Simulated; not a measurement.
# B7Si: single-point calculation

- system: B7Si, multiplicity 2
- method: UKS M06-2X-d3bjatm/def2-TZVP

The geometry comes from this level: PBE-D4/def2-SVP.

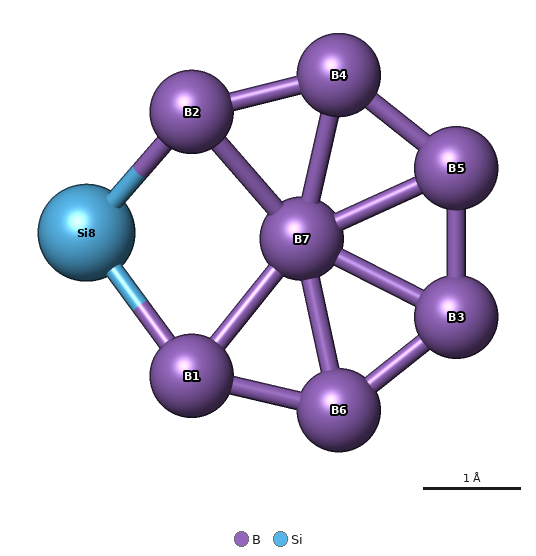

Fig. 1: The input geometry (ball-and-stick view, seen at a tilt; atoms are numbered from 1 in the order of the input). Bond lengths as drawn: B–B 1.56 to 1.83 Å and B–Si 1.90 Å.

### The input
```yaml
crystal:
  periodic: [false, false, false]
  atoms:
    - {symbol: B, position_ang: [1.492101, 0.930519, 0.138016]}
    - {symbol: B, position_ang: [0.535783, -1.675870, 0.127318]}
    - {symbol: B, position_ang: [-1.296081, 1.307179, 0.150805]}
    - {symbol: B, position_ang: [-1.028575, -1.500721, 0.102454]}
    - {symbol: B, position_ang: [-1.834358, -0.159813, 0.144341]}
    - {symbol: B, position_ang: [0.185998, 1.809160, 0.116403]}
    - {symbol: B, position_ang: [-0.069025, 0.026002, -0.162467]}
    - {symbol: Si, position_ang: [2.014178, -0.736457, -0.616872]}
basis:
  gaussian: {orbitals: def2-TZVP}
magnetization: {spin_polarized: true, initial_magnetization: 1}
hamiltonian: {xc: {name: M06-2X}, dispersion: d3bjatm}
scf: {lower_state_search: off}
output: {forces: true}
```

Run as:
```bash
dft run in.yaml --threads 4 --pin off --events-out ev --progress --plain --max-ram 4787MiB
```

### Log
```
Error: YAML parse error: error: line 15 column 19: hamiltonian.xc: no functional is named "M06-2X"; the names, which are not case-sensitive, are SVWN5, SPW92, PBE, PBE0, PBEsol, revPBE, revPBE0, RPBE, rPW86-PBE, HSE06, wPBEh, LC-wPBE, HISS, HF, BLYP, B3LYP, B3LYP5, BHLYP, CAM-B3LYP, r2SCAN, r2SCANh, r2SCAN0, r2SCAN50, B97, wB97, wB97X, wB97X-V, B97M-V, wB97M-V, B2PLYP, B2GP-PLYP, PBE0-DH, PBE-QIDH
  --> <input>:15:19
   |
13 |   gaussian: {orbitals: def2-TZVP}
14 | magnetization: {spin_polarized: true, initial_magnetization: 1}
15 | hamiltonian: {xc: {name: M06-2X}, dispersion: d3bjatm}
   |                   ^ hamiltonian.xc: no functional is named "M06-2X"; the names, which are not case-sensitive, are SVWN5, SPW92, PBE, PBE0, PBEsol, revPBE, revPBE0, RPBE, rPW86-PBE, HSE06, wPBEh, LC-wPBE, HISS, HF, BLYP, B3LYP, B3LYP5, BHLYP, CAM-B3LYP, r2SCAN, r2SCANh, r2SCAN0, r2SCAN50, B97, wB97, wB97X, wB97X-V, B97M-V, wB97M-V, B2PLYP, B2GP-PLYP, PBE0-DH, PBE-QIDH
16 | scf: {lower_state_search: off}
17 | output: {forces: true}
   |
```

### Outcome

- outcome: refused by the program
- hardware: 4 threads of Arm Neoverse V1, 23 GiB of memory available, shared host

### Diagnosis

A setting was made wrong on purpose: method. The program refused the input: “YAML parse error: error: line 15 column 19: hamiltonian.xc: no functional is named "M06-2X" …”

The run behind this (8 atoms in its input) lasted 0.05 s of wall time on 4 threads of Arm Neoverse V1. The machine was shared, so the time is rough. The program was a development build.
